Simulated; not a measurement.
# Ligand exchange: C4H10S + BH(CH3)(SH) → C3H8S2 + BH(CH3)2

Species: C4H10S (1-butanethiol) `CCCCS`, singlet; BH(CH3)(SH), singlet; C3H8S2 (1,3-propanedithiol) `SCCCS`, singlet; BH(CH3)2, singlet. The partners trade CH3 for SH: C–CH3 and B–SH bonds give way to C–SH and B–CH3.

Shapes, held fixed at every level: PBE0-D4/def2-TZVP. Flexible molecules stand in one conformer, not always the lowest. Programs: an electronic-structure code. The zero-point and thermal change to 298 K, harmonic and unscaled (PBE0-D4/def2-TZVP), is -6.4 kJ/mol.

```
                level                    kind  ΔH(298 K) (kJ/mol)  less CCSD(T)/CBS estimate
r2SCAN0-D4/def2-TZVPP           global hybrid               +95.0                       +1.5
   wB97M-V/def2-TZVPP  range-separated hybrid               +90.3                       -3.2
    B2PLYP/def2-TZVPP           double hybrid               +94.9                       +1.4
         MP2/def2-SVP     perturbation theory              +110.4                      +16.9
   CCSD(T)/def2-TZVPP   coupled cluster or CI               +96.3                       +2.8
      CCSD/def2-TZVPP   coupled cluster or CI               +95.4                       +1.9
 CCSD(T)/CBS estimate   coupled cluster or CI               +93.5                        0.0
```

The highest level, CCSD(T)/CBS estimate, gives ΔH(298 K) = +93.5 kJ/mol; the levels span +90.3 to +110.4. The column of differences is taken from that level and isn't an error. No measured value is set beside it here. The CBS estimate extrapolates MP2 from def2-TZVPP and def2-QZVPP and adds CCSD(T) − MP2 in the triple-zeta set, cores frozen.

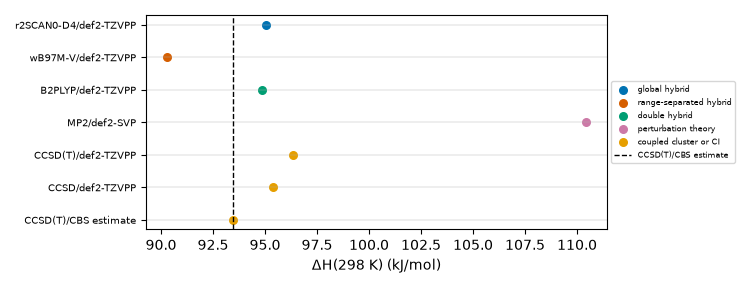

The values of the table, level by level.

Timing: 24 of the runs behind this (inputs of 8 to 15 atoms) needed 1.2 s to 18 min of wall time each (median 8.8 s), on 2 to 4 threads of Arm Neoverse V1 or Intel Xeon 6975P-C (where recorded). Of these: CCSD(T)/def2-SVP single point (4 runs), 1.2 to 12 s each; PBE0-D4/def2-TZVP vibrational analysis (4 runs), 62 s to 4.7 min each. The times give a sense of scale, and aren't a controlled comparison. Some hosts were shared, and the program was a development build.
